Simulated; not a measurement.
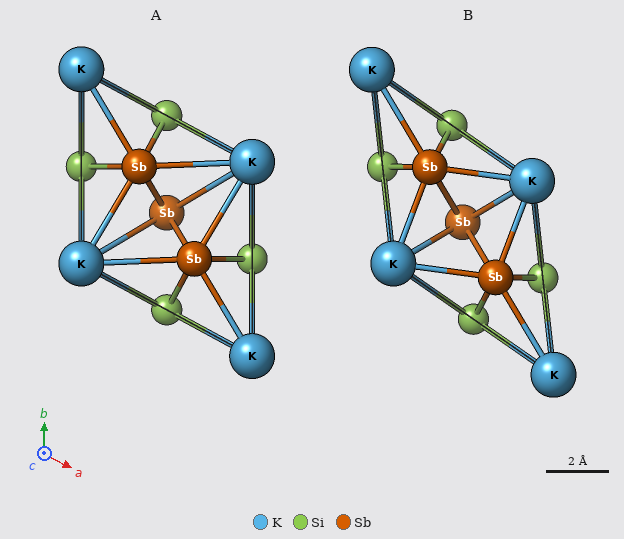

Two geometries of solid KSi$_{2}$Sb$_{3}$ (built on the LaAl2Cu3-65 type type), drawn at one scale. One is the start of a relaxation, the other its converged end. A ball-and-stick model of the cell of the calculation, seen along the c axis.

Method: DFT, PBEsol, plane waves, PAW. (plane-wave cutoff 420 eV; k-point mesh 4 × 4 × 4; occupations fermi dirac; smearing width 0.03 eV; no spin polarisation; cell and atoms relaxed; force threshold 0.01 eV/Å; at most 120 steps)

> Which of the two is the end point?

Structure B is the relaxed one. The largest moves relative to the cell, 0.23 Å, are those of Sb atoms. Si and K stay in place. Cell: a = b 6.327 → 6.352 Å (+0.4 %), c 5.023 → 5.081 Å (+1.2 %), γ 118.5° → 131.1°. Volume −12.6 %. Near-neighbour distances that change, for instance: Sb–Sb 3.771 → 3.077 Å, Si–Si 3.237 → 2.629 Å, K–Sb 4.097 → 3.656 Å, K–Sb 3.681 → 3.360 Å. Bond angles that change, for instance: K–Sb–K 123.2° → 103.0°, K–Sb–K 118.4° → 128.5°, Sb–Sb–Sb 110.2° → 101.1°. The space group stays Cmmm (No. 65). The energy falls by 142 meV per atom in 11 accepted moves (13 points after the start). The largest force component goes from 0.63 to 0.00057 eV/Å. Pressure: −3.43 GPa at the start and 0.00 GPa at the end. The line search rejected the trial step at point 3 of the run, counted from 0. The SCF was repeated once at an unchanged geometry on a basis and grid sized afresh for the cell, which shifted the energy by 0.2 meV per atom at most. Cost: 36 s on 2 threads of Intel(R) Xeon(R) Platinum 8488C (Sapphire Rapids) (shared host), peak memory 0.59 GiB.
